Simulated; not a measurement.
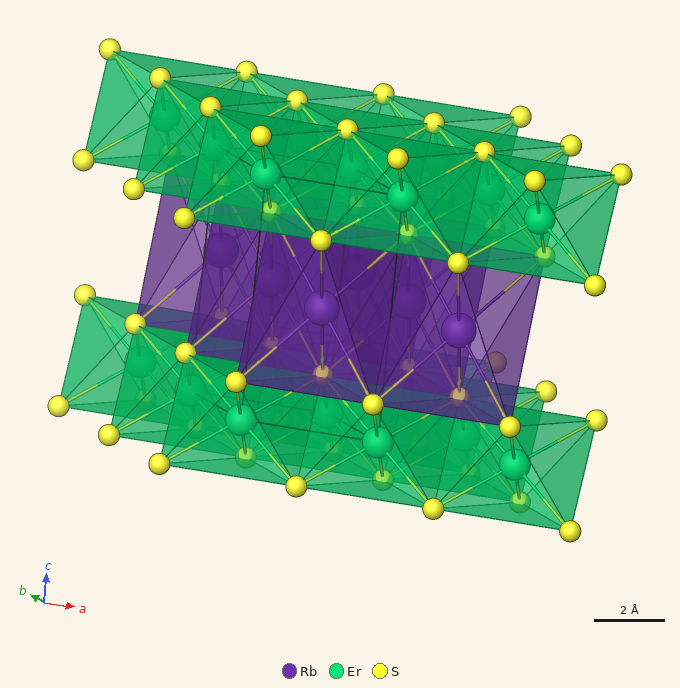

*The structure (polyhedral view of the reduced cell, repeated 2 × 2 × 1, seen slightly off an axis; polyhedra are completed across the faces of the cell). An atom can appear more than once, as a periodic image.*

**Density-of-states calculation of RbErS2 (part 1 of 2)**

The run: density-of-states calculation of RbErS2 (C2/m, 4 atoms in the cell). Method and program: DFT PBEsol, scalar-relativistic, plane waves, PAW, no spin polarisation.

It belongs to a series of runs on one base structure; here: no spin, no U: the state that is screened. Figures and captions count atoms from 1; the log counts them from 0 in places.

## Input file
```yaml
crystal:
  lattice:
    - [2.0062074522, 1.1582844126, 7.5674616298]
    - [-2.0347327057, 1.1446907306, 7.5774808437]
    - [-0.0260351007, -2.3344755784, 7.5774808437]
  atoms:
    - { symbol: Rb, position: [0.5, 0.5, 0.5] }
    - { symbol: Er, position: [0.0, 0.0, 0.0] }
    - { symbol: S, position: [0.2711120521, 0.2683463276, 0.2683463276] }
    - { symbol: S, position: [0.7288879479, 0.7316536724, 0.7316536724] }
basis:
  ecutwfc: 420
  ecutrho_ratio: 4
kpoints:
  mp_grid: { grid: [4, 4, 4] }
hamiltonian:
  xc: pbesol
scf:
  occupations: { method: gaussian, width: 0.05 }
  n_extra_bands: 21
output:
  forces: true
  stress: true
  eigenvalues: true
  populations: true
  hubbard: { sites: [{ species: Er, l: f }] }
  dos: { projected: true, de: 0.02 }
  write_density: true
  write_potential: true
  elf: true
  volumetric_format: npy
```

Run as:
```bash
dft run input.yaml --threads 4 --pin off --max-ram 6144MiB --backend cpu --events-out ev --progress --plain --runs-dir out
```

## What the program printed
```
basis.fft_grid_basis auto: the FFT boxes are laid along the combinations [[1, -1, 0], [1, 0, 0], [0, -1, 1]] of the cell's own vectors, 4.041, 7.914 and 4.017 Å long. The dense box has 30×54×27 points. Along the cell's own vectors, as sized, it would have 54×54×54, 3.60 times as many. Of the 4 symmetry operations that the crystal satisfies within crystal.symmetry.tolerance (time reversal apart; of a slab, those that keep its plane) the dense box along the cell's own vectors carries 4, and the one as laid loses 2 of those. basis.fft_grid_basis: typed keeps the cell's own vectors: state it where this run's energies or levels are differenced outside the engine with another run's, or held beside a run that keeps those vectors. Those combinations have planes normal to reciprocal vector 3, as the cell's own vectors have. Each planar average written beside output.write_density, output.write_potential has a row for each plane of the box: 27. The volumetric files lie along those combinations, not along the cell's own vectors: a cube or XSF file states them, and fields.json those of NumPy files.
Er: projections on atomic orbitals take those of the free atom [Kr 4d10] 4f12 5s2 5p6 5d0 6s2, of charge +0.00 (hamiltonian.pseudopotentials.projection_atoms); the dataset's partial waves leave at most 1.3e-4 of an orbital's norm unspanned inside its sphere
scf.n_extra_bands = 21 over 22 filled bands (N_el = 43.0): the run solves 43 bands
Engine: dft, aarch64-unknown-linux-gnu
Pseudopotentials: kind: paw
Pseudopotential: Rb, paw, valence charge 9, recommended cutoff 420 eV (normal), Rb.paw
Pseudopotential: Er, paw, valence charge 22, recommended cutoff 420 eV (normal), Er.paw
Pseudopotential: S, paw, valence charge 6, recommended cutoff 420 eV (normal), S.paw
Functional definition: PBEsol
  exchange = pbesol_x
  correlation = pbesol_c
Crystal: 4 atoms, lattice volume = 106.692 Å³
Basis set: ecut = 420 eV, 2077 PW (Γ), FFT grids on a1−a2, a1, −a2+a3, exchange–correlation on 60×108×54 points (8 copies of the dense FFT grid, shifted against one another)
Bands: 43, of which v1, the nominal top of the filled ones, is band 22 counted from 1 (21 counted from 0)
Symmetry: 4 space group operations
Space group: C2/m (ITA 12), of the structure as read, at distance tolerance 4.7e-5 Å
k-points: 24 of 64
Non-local potential: Rb, projectors of the file, l = 0: 3, l = 1: 2, l = 2: 2
Non-local potential: Er, projectors of the file, l = 0: 3, l = 1: 2, l = 2: 2, l = 3: 3
Non-local potential: S, projectors of the file, l = 0: 2, l = 1: 2, l = 2: 2
PAW form: soft (Blöchl's): semilocal exchange-correlation on the pseudo side does not see the compensation charge
PAW frozen core: Rb, regenerated for the run's functional, and the local potential with it (the file was generated under x = pbe(κ = 0.804, μ = 0.2195149727645171), c = pbe(β = 0.06672455060314922))
PAW frozen core: Er, regenerated for the run's functional, and the local potential with it (the file was generated under x = pbe(κ = 0.804, μ = 0.2195149727645171), c = pbe(β = 0.06672455060314922))
PAW frozen core: S, regenerated for the run's functional, and the local potential with it (the file was generated under x = pbe(κ = 0.804, μ = 0.2195149727645171), c = pbe(β = 0.06672455060314922))
PAW one-centre angular grid: Rb, 110 points (default); XC on 64 Gauss nodes
PAW one-centre angular grid: Er, 590 points (default); XC on 64 Gauss nodes
PAW one-centre angular grid: S, 110 points (default); XC on 64 Gauss nodes
Initial density: superposition of atomic densities (neutral atoms: chi_scale 0, normalization atom), corrected by the library's trained network
Initial wavefunctions: pseudopotential atomic-orbital guess
Functional: x = pbesol(κ = 0.804, μ = 0.12345679012345678), c = pbesol(β = 0.046)
SCF iter   1: F=—  HF=-16965.739329 eV  |F-HF|=—  |Δ(HF+E_count)|=         —  Δρ=2.82e-2  dr2=1.05e0  ethr=1.77e-3  ⟨swp⟩=6.0  Hψ=4894  notcnv=0  defer=229
preconditioner: auto → LDOS  [metal: Δε(μ)=0.037 eV  Ē_g=14.740 eV  σ=0.050 eV  W_gap=0.40  n_scr=28 (ndim 8)  ℏωp=22.5 eV  f_vac=0.047  D(μ)=19.58/eV (n_scr^D=348)  β→1.0]
SCF iter   2: F=—  HF=-16965.747506 eV  |F-HF|=—  |Δ(HF+E_count)|=   8.18e-3  Δρ=2.08e-2  dr2=1.07e-1  ethr=1.77e-3  ⟨swp⟩=1.5  Hψ=1247  notcnv=0  defer=265
SCF iter   3: F=—  HF=-16965.724398 eV  |F-HF|=—  |Δ(HF+E_count)|=   2.31e-2  Δρ=2.62e-2  dr2=2.39e-1  ethr=2.50e-4  ⟨swp⟩=2.0  Hψ=801  notcnv=0  defer=320
SCF iter   4: F=—  HF=-16965.728774 eV  |F-HF|=—  |Δ(HF+E_count)|=   4.38e-3  Δρ=2.56e-2  dr2=1.92e-1  ethr=2.50e-4  ⟨swp⟩=1.8  Hψ=785  notcnv=0  defer=320
SCF iter   5: F=—  HF=-16965.714513 eV  |F-HF|=—  |Δ(HF+E_count)|=   1.43e-2  Δρ=2.48e-2  dr2=1.80e-1  ethr=2.50e-4  ⟨swp⟩=1.2  Hψ=826  notcnv=0  defer=320
SCF iter   6: F=—  HF=-16965.683910 eV  |F-HF|=—  |Δ(HF+E_count)|=   3.06e-2  Δρ=7.74e-3  dr2=4.60e-2  ethr=2.50e-4  ⟨swp⟩=1.3  Hψ=1001  notcnv=0  defer=320
SCF iter   7: F=—  HF=-16965.681931 eV  |F-HF|=—  |Δ(HF+E_count)|=   1.98e-3  Δρ=6.12e-3  dr2=3.42e-2  ethr=1.07e-4  ⟨swp⟩=1.0  Hψ=798  notcnv=0  defer=320
SCF iter   8: F=—  HF=-16965.682738 eV  |F-HF|=—  |Δ(HF+E_count)|=   8.07e-4  Δρ=7.10e-3  dr2=1.47e-2  ethr=7.95e-5  ⟨swp⟩=1.1  Hψ=760  notcnv=0  defer=320
SCF iter   9: F=—  HF=-16965.679985 eV  |F-HF|=—  |Δ(HF+E_count)|=   2.75e-3  Δρ=2.43e-3  dr2=2.19e-3  ethr=3.41e-5  ⟨swp⟩=1.0  Hψ=711  notcnv=0  defer=320
SCF iter  10: F=—  HF=-16965.679454 eV  |F-HF|=—  |Δ(HF+E_count)|=   5.31e-4  Δρ=1.57e-3  dr2=1.66e-3  ethr=5.09e-6  ⟨swp⟩=1.0  Hψ=711  notcnv=0  defer=320
SCF iter  11: F=—  HF=-16965.679368 eV  |F-HF|=—  |Δ(HF+E_count)|=   8.57e-5  Δρ=8.36e-4  dr2=7.31e-4  ethr=3.86e-6  ⟨swp⟩=1.0  Hψ=711  notcnv=0  defer=320
SCF iter  12: F=—  HF=-16965.679310 eV  |F-HF|=—  |Δ(HF+E_count)|=   5.82e-5  Δρ=4.14e-4  dr2=2.05e-4  ethr=1.70e-6  ⟨swp⟩=1.0  Hψ=711  notcnv=0  defer=320
SCF iter  13: F=—  HF=-16965.679306 eV  |F-HF|=—  |Δ(HF+E_count)|=   3.60e-6  Δρ=2.60e-4  dr2=3.24e-5  ethr=4.77e-7  ⟨swp⟩=1.0  Hψ=711  notcnv=0  defer=320
SCF iter  14: F=—  HF=-16965.679291 eV  |F-HF|=—  |Δ(HF+E_count)|=   1.58e-5  Δρ=5.10e-4  dr2=8.33e-5  ethr=7.53e-8  ⟨swp⟩=1.0  Hψ=711  notcnv=0  defer=320
SCF iter  15: F=—  HF=-16965.679281 eV  |F-HF|=—  |Δ(HF+E_count)|=   9.80e-6  Δρ=1.83e-4  dr2=2.12e-5  ethr=7.53e-8  ⟨swp⟩=1.0  Hψ=711  notcnv=0  defer=320
SCF iter  16: F=—  HF=-16965.679280 eV  |F-HF|=—  |Δ(HF+E_count)|=   1.22e-6  Δρ=8.16e-5  dr2=3.96e-6  ethr=4.93e-8  ⟨swp⟩=1.0  Hψ=711  notcnv=0  defer=320
SCF iter  17: F=—  HF=-16965.679280 eV  |F-HF|=—  |Δ(HF+E_count)|=   2.94e-7  Δρ=1.03e-4  dr2=3.46e-6  ethr=9.20e-9  ⟨swp⟩=1.0  Hψ=711  notcnv=0  defer=320
SCF iter  18: F=—  HF=-16965.679280 eV  |F-HF|=—  |Δ(HF+E_count)|=   3.36e-7  Δρ=5.48e-5  dr2=1.02e-6  ethr=8.04e-9  ⟨swp⟩=1.0  Hψ=711  notcnv=0  defer=320
SCF iter  19: F=—  HF=-16965.679279 eV  |F-HF|=—  |Δ(HF+E_count)|=   1.04e-7  Δρ=1.39e-5  dr2=1.78e-7  ethr=2.36e-9  ⟨swp⟩=1.0  Hψ=711  notcnv=0  defer=320
SCF iter  20: F=-16965.679280 eV  HF=-16965.679280 eV  |F-HF|=1.22e-8  |Δ(HF+E_count)|=   3.10e-8  Δρ=5.93e-6  dr2=2.26e-8  ethr=2.33e-10  ⟨swp⟩=18.7  Hψ=8793  notcnv=0
SCF 1 converged in 20 iterations: F = -16965.679280 eV  dr2 = 2.26e-8
  greatest PAW one-centre occupation: 0.994 electrons in one spin orbital (limit 2), on the Er atom at site 1 (counted from 0), in its partial waves of l = 0
```

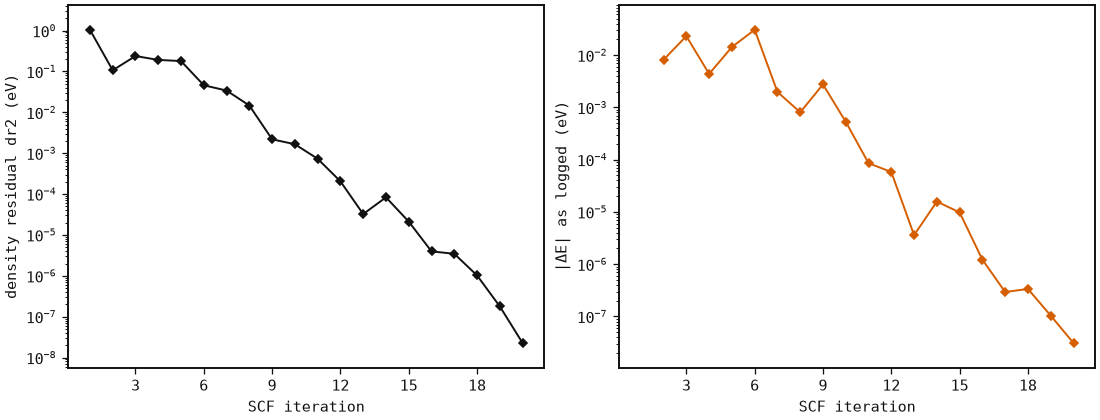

*Convergence of the self-consistent field: density residual dr2 and size of the energy change against the SCF iteration.*

The residual falls unevenly and jumps up by a factor of two or more 2 times on the way down.

```
SCF converged after 20 iterations
Free energy (F): -16965.679280 eV
Harris-Foulkes:  -16965.679280 eV  (|F-HF|=1.22e-8)
Internal energy: -16965.645584 eV  (E = F + TS)
E sigma→0 (E₀):  -16965.662432 eV
Entropy (-TS):   -0.033696 eV (-8.424 meV/atom)
Fermi energy:    6.979937 eV
--- Per-component energies (eV) ---
  E_band       = -110.333079
  E_kinetic    = 787.517598
  E_local      = -6831.914064  (includes V_loc(G=0)·N_el)
  E_nonlocal   = 907.385396
  E_hartree    = 2875.761799
  E_xc         = -517.592539
  E_vxc        = -541.547682  (∫ρ·V_xc dr)
  E_paw        = -10753.478084  (= ΣΔE_a)
  E_vpaw       = -183.289068  (= ΣTr[D̂ρ^β])
  E_aug_tail   = 0.000002  (compensation charges beyond the density's cutoff)
  E_ewald      = -3434.541971
  E_core_change = 1.216278  (= ΣΔE_core)
  E_smearing   = -0.033696  (= −TS)
  E_closure    = -0.000000  (closes the sum)
  Σ components = -16965.679280   (vs F -16965.679280, Δ=0.00e0)
--- Forces (eV/Å), atoms counted from 1 ---
  atom   1  Rb     0.00000000     0.00000000     0.00000000
  atom   2  Er     0.00000000     0.00000000     0.00000000
  atom   3  S     -0.03498629    -0.02019935     0.22802915
  atom   4  S      0.03498629     0.02019935    -0.22802915
  max |Σ_I F_I| component: 2.78e-17 eV/Å
--- Stress (GPa, compression-positive) ---
       -1.791194      -0.109461       0.157569
       -0.109461      -1.664799       0.090973
        0.157568       0.090972      -1.367480
  P = ⅓ Tr σ = -1.6078 GPa (-16.078 kbar)
--- Band table (eV; the first three rows and the last of 24) ---
  k-point 0: bands = ["-40.5432", "-19.2955", "-14.8556", "-14.7184", "-14.7148", "-4.9092", "-4.5774", "-3.2248", "-3.2202", "-2.7941", "3.6174", "5.0480", "5.0901", "5.8294", "6.0123", "6.0346", "6.8758", "6.8772", "6.8796", "6.9108", "7.2358", "7.3539", "7.3673", "9.8615", "10.7470", "10.9208", "10.9984", "12.3288", "12.6193", "12.6285", "13.3220", "14.3843", "14.4685", "15.9354", "16.0185", "16.0936", "16.8752", "16.8908", "17.4828", "19.1867", "19.2821", "19.4014", "21.6012"]
```

Cost: the PBEsol single point behind this (4 atoms in its input) took 2.8 s of wall time on 4 threads of Arm Neoverse V2, with a peak memory of 0.48 GiB. The host was shared with other jobs. The program was a development build.
